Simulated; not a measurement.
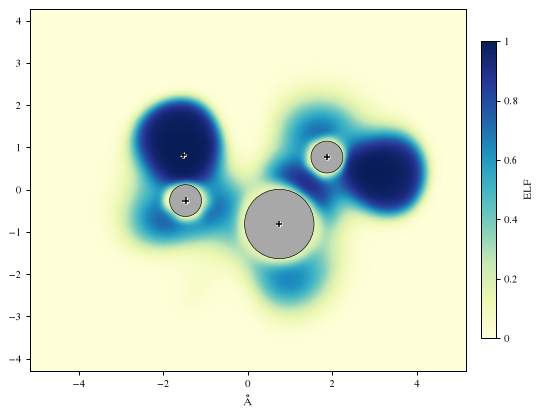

The electron localisation function on a plane through atoms (crosses mark nuclei in the plane; grey discs cover the cores).

The calculation used isolated molecule in a Gaussian basis; Kohn-Sham density functional theory, functional PBE0.

Candidates:
A. CH₇NO₂Si
B. CH₂NaPSn
C. C₃H₈Ge (charge +1, doublet)

Question: Which system is this?

Answer: Candidate C: C₃H₈Ge on the plane of atoms Ge4, C1 and H5, which holds C, Ge and H. C–Ge (1.95 Å): the ELF peaks at about 0.90 between the atoms (localised, covalent bonding). C–H (1.09 Å): the ELF climbs to about 1 towards the hydrogen, as it does in any bond to H (a covalent bond by its length).

Timing: 3 timed runs behind this (inputs of 6 to 12 atoms) needed 6.6 to 16 s of wall time each, on 2 threads of Arm Neoverse V1 or Arm Neoverse V2. The hosts were shared, and the program was a development build.
